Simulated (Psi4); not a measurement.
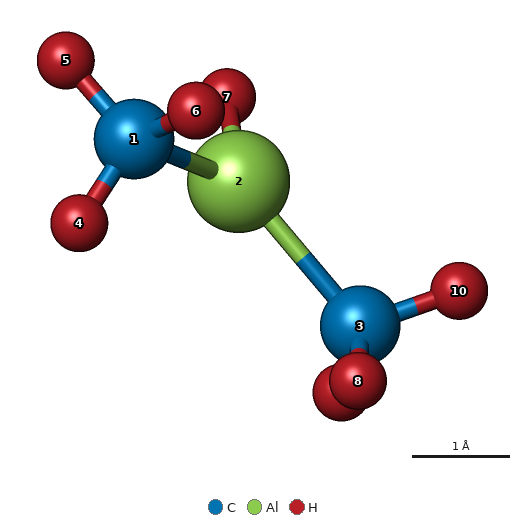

Fig. 1: The input geometry (ball-and-stick view, seen at a tilt; atoms are numbered from 1 in the order of the input). Sticks mark near contacts.

C$_{2}$H$_{7}$Al: molecular dynamics (part 1 of 3)

The run: molecular dynamics of C$_{2}$H$_{7}$Al. Method and program: B3LYP/6-31G**, RKS (Psi4 1.11).

The geometry comes from this level: PBE0-D4/def2-TZVP.

### The program's output
```
gradient() will perform analytic gradient computation.

   => Loading Basis Set <=

    Name: 6-31G**
    Role: ORBITAL
    Keyword: BASIS

         ---------------------------------------------------------
                                   SCF
                              RKS Reference
                        1 Threads,   1525 MiB Core
         ---------------------------------------------------------

  ==> Geometry <==

    Molecular point group: c1
    Full point group: C1

    Geometry (in Angstrom), charge = 0, multiplicity = 1:

       Center              X                  Y                   Z               Mass
    ------------   -----------------  -----------------  -----------------  -----------------
         C           -1.429296626242     0.961078986755    -0.427992521859    12.000000000000
         AL           0.275540993180     0.004097863057    -0.414543417655    26.981538530000
         C            0.899422648397    -0.964623760011     1.235129375250    12.000000000000
         H           -2.212075240191     0.524159902838    -1.053240078835     1.007825032230
         H           -1.338663586305     1.990226304299    -0.841036495184     1.007825032230
         H           -1.782354257861     0.976359578242     0.578169117222     1.007825032230
         H            1.168736248829    -0.083967782514    -1.869861630909     1.007825032230
         H            0.420099570476    -0.609285129222     2.153136986974     1.007825032230
         H            0.707947217304    -2.036041031163     1.159145620504     1.007825032230
         H            1.968632469264    -0.828953014541     1.361421858092     1.007825032230

  Running in c1 symmetry.

  Rotational constants: A =      0.66749  B =      0.16621  C =      0.13979 [cm^-1]
  Rotational constants: A =  20010.79641  B =   4982.80438  C =   4190.92079 [MHz]
  Nuclear repulsion =   95.248019873098883

  Charge       = 0
  Multiplicity = 1
  Electrons    = 32
  Nalpha       = 16
  Nbeta        = 16

  ==> Algorithm <==

  SCF Algorithm Type is DF.
  DIIS enabled.
  MOM disabled.
  Fractional occupation disabled.
  Guess Type is SAD.
  Energy threshold   = 1.00e-08
  Density threshold  = 1.00e-08
  Integral threshold = 1.00e-12

  ==> Primary Basis <==

  Basis Set: 6-31G**
    Blend: 6-31G**
    Number of shells: 41
    Number of basis functions: 84
    Number of Cartesian functions: 84
    Spherical Harmonics?: false
    Max angular momentum: 2

  ==> DFT Potential <==

   => LibXC <=

    Version 7.1.2

   => Composite Functional: B3LYP <=

    B3LYP Hyb-GGA Exchange-Correlation Functional

    Deriv               =              1
    GGA                 =           TRUE
    Meta                =          FALSE

    Exchange Hybrid     =           TRUE
    MP2 Hybrid          =          FALSE

   => Exchange Functionals <=

    0.0800   Slater exchange
    0.7200         Becke 88

   => Exact (HF) Exchange <=

    0.2000               HF

   => Correlation Functionals <=

    0.1900   Vosko, Wilk & Nusair (VWN5_RPA)
    0.8100   Lee, Yang & Parr

   => LibXC Density Thresholds  <==

    XC_HYB_GGA_XC_B3LYP:  1.00E-15

   => Molecular Quadrature <=

    Radial Scheme          =       TREUTLER
    Pruning Scheme         =           NONE
    Nuclear Scheme         =       TREUTLER

    Blocking Scheme        =         OCTREE
    BS radius alpha        =              1
    Pruning alpha          =              1
    Radial Points          =             75
    Spherical Points       =            302
    Total Points           =         217209
    Total Blocks           =           1663
    Max Points             =            256
    Max Functions          =             84
    Weights Tolerance      =       1.00E-15

   => Loading Basis Set <=

    Name: (6-31G** AUX)
    Role: JKFIT
    Keyword: DF_BASIS_SCF

  ==> Integral Setup <==

  DFHelper Memory: AOs need 0.027 GiB; user supplied 0.734 GiB.
  SCF_SUBTYPE=INCORE selected. In-core MEM_DF algorithm will be used.
  Using in-core AOs.

  ==> MemDFJK: Density-Fitted J/K Matrices <==

    J tasked:                   Yes
    K tasked:                   Yes
    wK tasked:                   No
    Memory [MiB]:               751
    Algorithm:                 Core
    Schwarz Cutoff:           1E-12
    Mask sparsity (%):       3.5147
    Fitting Condition:        1E-10

   => Auxiliary Basis Set <=

  Basis Set: (6-31G** AUX)
    Blend: CC-PVDZ-JKFIT
    Number of shells: 147
    Number of basis functions: 467
    Number of Cartesian functions: 467
    Spherical Harmonics?: false
    Max angular momentum: 3

  Cached 100.0% of DFT collocation blocks in 0.384 [GiB].

  Minimum eigenvalue in the overlap matrix is 9.9058535156E-03.
  Reciprocal condition number of the overlap matrix is 1.5488680092E-03.
    Using symmetric orthogonalization.

  ==> Pre-Iterations <==

  SCF Guess: Superposition of Atomic Densities via on-the-fly atomic UHF (no occupation information).

   -------------------------
    Irrep   Nso     Nmo
   -------------------------
     A         84      84
   -------------------------
    Total      84      84
   -------------------------

  ==> Iterations <==

                           Total Energy        Delta E     RMS |[F,P]|

   @DF-RKS iter SAD:  -322.01927258093599   -3.22019e+02   0.00000e+00
   @DF-RKS iter   1:  -322.41491418268356   -3.95642e-01   1.11116e-02 ADIIS/DIIS
   @DF-RKS iter   2:  -322.16873469123351    2.46179e-01   1.26516e-02 ADIIS/DIIS
   @DF-RKS iter   3:  -322.86450780770969   -6.95773e-01   5.85166e-04 ADIIS/DIIS
   @DF-RKS iter   4:  -322.86648719268879   -1.97938e-03   1.74094e-04 ADIIS/DIIS
   @DF-RKS iter   5:  -322.86664759363794   -1.60401e-04   5.52727e-05 DIIS
   @DF-RKS iter   6:  -322.86665725085248   -9.65721e-06   2.28627e-05 DIIS
   @DF-RKS iter   7:  -322.86665927026019   -2.01941e-06   1.93353e-06 DIIS
   @DF-RKS iter   8:  -322.86665928783600   -1.75758e-08   2.67906e-07 DIIS
   @DF-RKS iter   9:  -322.86665928820133   -3.65333e-10   3.83905e-08 DIIS
   @DF-RKS iter  10:  -322.86665928820764   -6.30962e-12   8.81141e-09 DIIS
  Energy and wave function converged.

  ==> Post-Iterations <==

   Electrons on quadrature grid:
      Ntotal   =   32.0000073960 ; deviation = 7.396e-06

    Orbital Energies [Eh]
    ---------------------

    Doubly Occupied:

       1A    -56.035202     2A    -10.154728     3A    -10.151138
       4A     -4.121449     5A     -2.680083     6A     -2.671659
       7A     -2.670608     8A     -0.676420     9A     -0.667278
      10A     -0.400830    11A     -0.389259    12A     -0.384162
      13A     -0.379226    14A     -0.372573    15A     -0.271322
      16A     -0.269428

    Virtual:

      17A     -0.038917    18A      0.027216    19A      0.052973
      20A      0.109567    21A      0.125245    22A      0.135301
      23A      0.145879    24A      0.167689    25A      0.176009
      26A      0.212938    27A      0.228450    28A      0.247618
      29A      0.289625    30A      0.337213    31A      0.443821
      32A      0.467552    33A      0.526556    34A      0.540956
      35A      0.583600    36A      0.653347    37A      0.666974
      38A      0.683708    39A      0.704851    40A      0.759986
      41A      0.826927    42A      0.860657    43A      0.869354
      44A      0.891032    45A      0.901077    46A      0.979787
      47A      1.001681    48A      1.074047    49A      1.183249
      50A      1.202798    51A      1.450420    52A      1.475508
      53A      1.508198    54A      1.562940    55A      1.932501
      56A      2.027771    57A      2.058314    58A      2.077484
      59A      2.103232    60A      2.109335    61A      2.114538
      62A      2.121835    63A      2.142369    64A      2.173038
      65A      2.205066    66A      2.315446    67A      2.330710
      68A      2.343465    69A      2.372091    70A      2.561306
      71A      2.692607    72A      2.702083    73A      2.809159
      74A      2.826908    75A      2.835376    76A      2.851817
      77A      3.189105    78A      3.193556    79A      3.423571
      80A      3.440907    81A      3.453216    82A      3.477291
      83A      4.393963    84A      4.396847

    Final Occupation by Irrep:
              A
    DOCC [    16 ]
    NA   [    16 ]
    NB   [    16 ]

  @DF-RKS Final Energy:  -322.86665928820764

   => Energetics <=

    Nuclear Repulsion Energy =             95.2480198730988832
    One-Electron Energy =                -633.0695004350286581
    Two-Electron Energy =                 240.8970194299606362
    DFT Exchange-Correlation Energy =     -25.9421981562384474
    Empirical Dispersion Energy =           0.0000000000000000
    VV10 Nonlocal Energy =                  0.0000000000000000
    Total Energy =                       -322.8666592882075292

Computation Completed

Properties will be evaluated at   0.000000,   0.000000,   0.000000 [a0]

Properties computed using the SCF density matrix

 Multipole Moments:

 ------------------------------------------------------------------------------------
     Multipole            Electronic (a.u.)      Nuclear  (a.u.)        Total (a.u.)
 ------------------------------------------------------------------------------------

 L = 1.  Multiply by 2.5417464519 to convert [e a0] to [Debye]
 Dipole X            :          1.0826380           -1.2564572           -0.1738193
 Dipole Y            :          0.1291055           -0.0670807            0.0620247
 Dipole Z            :         -1.4541099            1.7791622            0.3250522
 Magnitude           :                                                    0.3737903

 ------------------------------------------------------------------------------------

	total time  =          3 seconds =       0.05 minutes

         ------------------------------------------------------------
                                   SCF GRAD
         ------------------------------------------------------------

  ==> Geometry <==

    Molecular point group: c1
    Full point group: C1

    Geometry (in Angstrom), charge = 0, multiplicity = 1:

       Center              X                  Y                   Z               Mass
    ------------   -----------------  -----------------  -----------------  -----------------
         C           -1.429296626242     0.961078986755    -0.427992521859    12.000000000000
         AL           0.275540993180     0.004097863057    -0.414543417655    26.981538530000
         C            0.899422648397    -0.964623760011     1.235129375250    12.000000000000
         H           -2.212075240191     0.524159902838    -1.053240078835     1.007825032230
         H           -1.338663586305     1.990226304299    -0.841036495184     1.007825032230
         H           -1.782354257861     0.976359578242     0.578169117222     1.007825032230
         H            1.168736248829    -0.083967782514    -1.869861630909     1.007825032230
         H            0.420099570476    -0.609285129222     2.153136986974     1.007825032230
         H            0.707947217304    -2.036041031163     1.159145620504     1.007825032230
         H            1.968632469264    -0.828953014541     1.361421858092     1.007825032230

  Nuclear repulsion =   95.248019873098883

  ==> Basis Set <==

  Basis Set: 6-31G**
    Blend: 6-31G**
    Number of shells: 41
    Number of basis functions: 84
    Number of Cartesian functions: 84
    Spherical Harmonics?: false
    Max angular momentum: 2

  ==> DFJKGrad: Density-Fitted SCF Gradients <==

    Gradient:                    1
    J tasked:                  Yes
    K tasked:                  Yes
    wK tasked:                  No
    Integrals threads:           1
    Memory [MiB]:             1144
    Schwarz Cutoff:          1E-12
    Fitting Condition:       1E-10

   => Auxiliary Basis Set <=

  Basis Set: (6-31G** AUX)
    Blend: CC-PVDZ-JKFIT
    Number of shells: 147
    Number of basis functions: 467
    Number of Cartesian functions: 467
    Spherical Harmonics?: false
    Max angular momentum: 3

  ==> DFT Potential <==

   => LibXC <=

    Version 7.1.2

   => Composite Functional: B3LYP <=

    B3LYP Hyb-GGA Exchange-Correlation Functional

    Deriv               =              1
    GGA                 =           TRUE
    Meta                =          FALSE

    Exchange Hybrid     =           TRUE
    MP2 Hybrid          =          FALSE

   => Exchange Functionals <=

    0.0800   Slater exchange
    0.7200         Becke 88

   => Exact (HF) Exchange <=

    0.2000               HF

   => Correlation Functionals <=

    0.1900   Vosko, Wilk & Nusair (VWN5_RPA)
    0.8100   Lee, Yang & Parr

   => LibXC Density Thresholds  <==

    XC_HYB_GGA_XC_B3LYP:  1.00E-15

   => Molecular Quadrature <=

    Radial Scheme          =       TREUTLER
    Pruning Scheme         =           NONE
    Nuclear Scheme         =       TREUTLER

    Blocking Scheme        =         OCTREE
    BS radius alpha        =              1
    Pruning alpha          =              1
    Radial Points          =             75
    Spherical Points       =            302
    Total Points           =         217209
    Total Blocks           =           1663
    Max Points             =            256
    Max Functions          =             84
    Weights Tolerance      =       1.00E-15

  -Total Gradient:
     Atom            X                  Y                   Z
    ------   -----------------  -----------------  -----------------
       1       -0.006851905050    -0.009827378526     0.021874795792
       2       -0.012620977942     0.010548541991     0.015230604937
       3        0.006432942246    -0.011241877786     0.008601863575
       4       -0.000049408645     0.006862178960     0.000604034238
       5       -0.001355875058     0.006392231216    -0.009315373697
       6        0.010631719174    -0.006691463962    -0.017500284054
       7        0.009779059776    -0.001062596660    -0.020487663310
       8        0.001796265311    -0.000233350603     0.000724301124
       9       -0.000026752586     0.003726436223     0.001008766219
      10       -0.007723920326     0.001538463615    -0.000796276681

	total time  =          1 seconds =       0.02 minutes
```

### Trajectory as extended XYZ (Å, eV, eV/Å), 41 frames, from step=0 to step=40
```
10
Properties=species:S:1:pos:R:3:forces:R:3 step=0 energy=-8785.79537
C    -1.2191    0.9236   -0.7833   -0.0547   0.0380  -0.0155
Al    0.4968    0.0218   -0.5364    0.1040   0.0048  -0.1199
C     0.9039   -0.9490    1.1097    0.0336  -0.0369   0.0569
H    -2.0540    0.2332   -0.6212   -0.0736  -0.0234   0.0021
H    -1.3370    1.3685   -1.7738   -0.0310   0.0375  -0.0614
H    -1.3403    1.7237   -0.0436   -0.0350   0.0585   0.0326
H     1.6057    0.0788   -1.6812    0.0212   0.0007  -0.0192
H     0.0690   -0.9800    1.8140   -0.0359  -0.0189   0.0622
H     1.2019   -1.9809    0.8943    0.0171  -0.0727   0.0103
H     1.7563   -0.4909    1.6245    0.0516   0.0129   0.0538
10
Properties=species:S:1:pos:R:3:forces:R:3 step=1 energy=-8785.76874
C    -1.2224    0.9268   -0.7783   -0.1099   0.2247   0.6468
Al    0.4938    0.0182   -0.5372    0.4519   0.1584  -0.4303
C     0.9070   -0.9437    1.1008    0.3352  -0.4255   0.6072
H    -2.0481    0.2102   -0.6297    0.0569   0.2416  -0.0862
H    -1.3136    1.3920   -1.7548   -0.1559   0.0630  -0.2777
H    -1.3561    1.7342   -0.0172    0.0355  -0.4800  -0.3705
H     1.6442    0.0859   -1.6915   -0.3171  -0.0213   0.2579
H     0.0811   -0.9706    1.8252    0.0473   0.0159  -0.0944
H     1.2010   -1.9941    0.9142   -0.1116   0.2410  -0.0411
H     1.7764   -0.5102    1.6344   -0.2348  -0.0175  -0.2096
10
Properties=species:S:1:pos:R:3:forces:R:3 step=2 energy=-8785.70016
C    -1.2257    0.9302   -0.7728   -0.1338   0.3169   1.0300
Al    0.4909    0.0146   -0.5381    0.7292   0.3066  -0.6711
C     0.9103   -0.9386    1.0923    0.5673  -0.7853   1.1245
H    -2.0417    0.1895   -0.6390    0.1462   0.4711  -0.1590
H    -1.2916    1.4160   -1.7384   -0.2540   0.0390  -0.3720
H    -1.3716    1.7402    0.0057    0.0899  -0.8351  -0.6298
H     1.6797    0.0927   -1.6992   -0.5914  -0.0432   0.4619
H     0.0937   -0.9610    1.8355    0.1060   0.0505  -0.2360
H     1.1990   -2.0050    0.9336   -0.2130   0.4834  -0.1160
H     1.7942   -0.5297    1.6423   -0.4490  -0.0035  -0.4303
10
Properties=species:S:1:pos:R:3:forces:R:3 step=3 energy=-8785.63003
C    -1.2292    0.9339   -0.7665   -0.0772   0.3438   1.0528
Al    0.4883    0.0111   -0.5393    0.9271   0.4418  -0.8354
C     0.9141   -0.9343    1.0847    0.6842  -1.0567   1.5236
H    -2.0339    0.1732   -0.6498    0.1572   0.6139  -0.2084
H    -1.2721    1.4405   -1.7256   -0.3238  -0.0537  -0.3138
H    -1.3862    1.7381    0.0226    0.1148  -0.9649  -0.6993
H     1.7095    0.0992   -1.7026   -0.7920  -0.0626   0.5893
H     0.1072   -0.9509    1.8436    0.1115   0.0827  -0.3288
H     1.1950   -2.0112    0.9520   -0.2702   0.5887  -0.2112
H     1.8078   -0.5492    1.6461   -0.5342   0.0673  -0.5665
```

The Psi4 run behind this (10 atoms in its input) took 3.4 min of wall time on one thread of Intel Xeon 6975P-C (Granite Rapids). The host was shared, so the time is rough.
